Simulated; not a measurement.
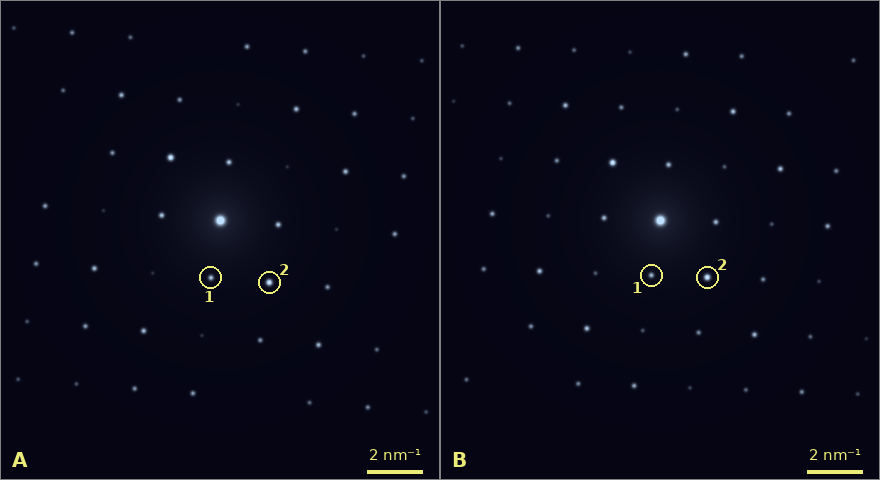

Kinematic electron diffraction patterns (120 kV, B = 0.5 Å², same scale) along [001] of the run's own cell, for the start and the end of one relaxation of Rb2Li with the program, DFT PBE, scalar-relativistic, plane waves, PAW. k mesh 12×12×12. The start is a generated model structure, and the relaxation ends in the nearest stationary point of its symmetry, not necessarily the ground state. Spot 1 is 0 -1 0 and spot 2 is 1 -1 0 in both.

Start structure:

```yaml
crystal:
  lattice:
    - [-2.58152, 2.58152, 7.07476]
    - [2.58152, -2.58152, 7.07476]
    - [2.58152, 2.58152, -7.07476]
  atoms:
    - { symbol: Rb, position: [0.64869, 0.64869, 0.00000] }
    - { symbol: Rb, position: [0.35131, 0.35131, 0.00000] }
    - { symbol: Li, position: [0.00000, 0.00000, 0.00000] }
```

### Which pattern belongs to the start structure, and which to the relaxed one?

B is the start: its cell gives d(1) = 4.850 Å, d(2) = 3.651 Å and an angle of 48.4°. A is the relaxed structure, with d(1) = 4.639 Å (-4.4 %), d(2) = 3.410 Å (-6.6 %) and 47.1°.

### Summarise the relaxation behind the change.

The volume changed by +4.8 % to 65.87 Å³ an atom; with the mean shift removed, the atoms moved by up to 0.18 Å relative to the cell; the space group stayed I4/mmm (No. 139); the free energy fell by 10 meV an atom. Relaxed cell: a = 9.156 Å, b = 9.156 Å, c = 9.156 Å, α = 149.46°, β = 149.46°, γ = 43.73°.

Timing: the PBE cell relaxation behind this (3 atoms in its input) took 1.9 min of wall time on one thread of Intel Xeon 6975P-C (Granite Rapids), with a peak memory of 0.74 GiB. The command was `dft run input.yaml --threads 1 --pin off --max-ram 2560MiB --backend cpu --events-out ev --progress --plain --runs-dir out`. The host was shared, so the time is rough. The program was a development build.
